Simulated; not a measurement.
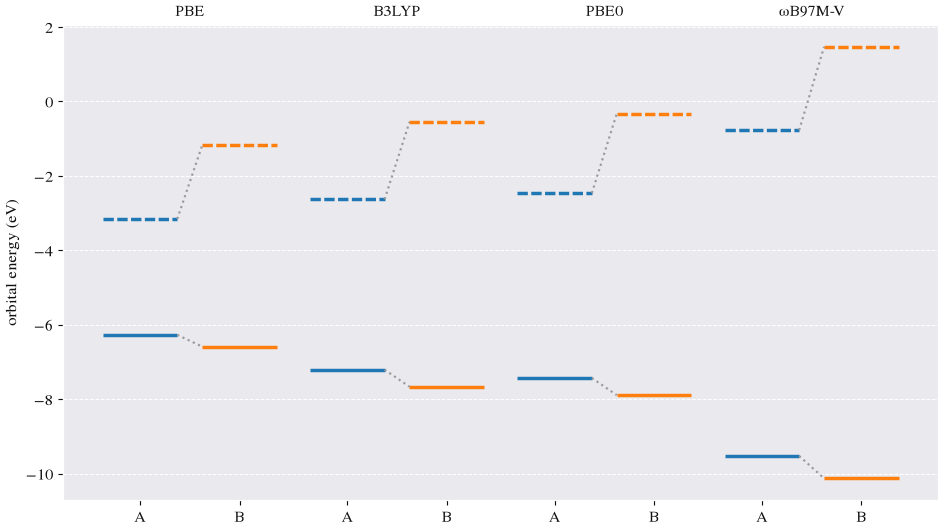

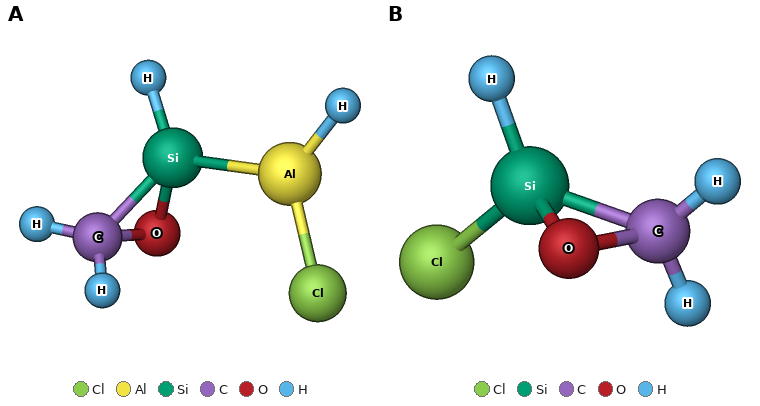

One change: A, CH₄AlClOSi (SMILES [Cl][AlH][Si@@H]1CO1), becomes B, CH₃ClOSi (SMILES Cl[Si@@H]1CO1). AlHCl (bound through Al) on Si is replaced by Cl. HOMO (solid) and LUMO (dashed) computed in def2-TZVPP at PBE0-D4/def2-TZVP geometries, both minima by their frequencies, gas phase. Empty levels above zero depend strongly on the basis.

### What does the change do to HOMO and LUMO?

PBE: the HOMO falls by 0.31 eV, the LUMO rises by 1.98 eV, and the separation goes from 3.12 to 5.41 eV. B3LYP: the HOMO falls by 0.46 eV, the LUMO rises by 2.08 eV, and the separation goes from 4.58 to 7.11 eV. PBE0: the HOMO falls by 0.46 eV, the LUMO rises by 2.14 eV, and the separation goes from 4.97 to 7.57 eV. ωB97M-V: the HOMO falls by 0.60 eV, the LUMO rises by 2.23 eV, and the separation goes from 8.76 to 11.59 eV.

### Do the functionals agree on the effect?

They agree on the direction for both levels; the HOMO shift lies between −0.60 and −0.31 eV and the LUMO shift between 1.98 and 2.23 eV, while the separations themselves differ by up to 6.2 eV between functionals.

Caveats: one conformer of each flexible molecule.
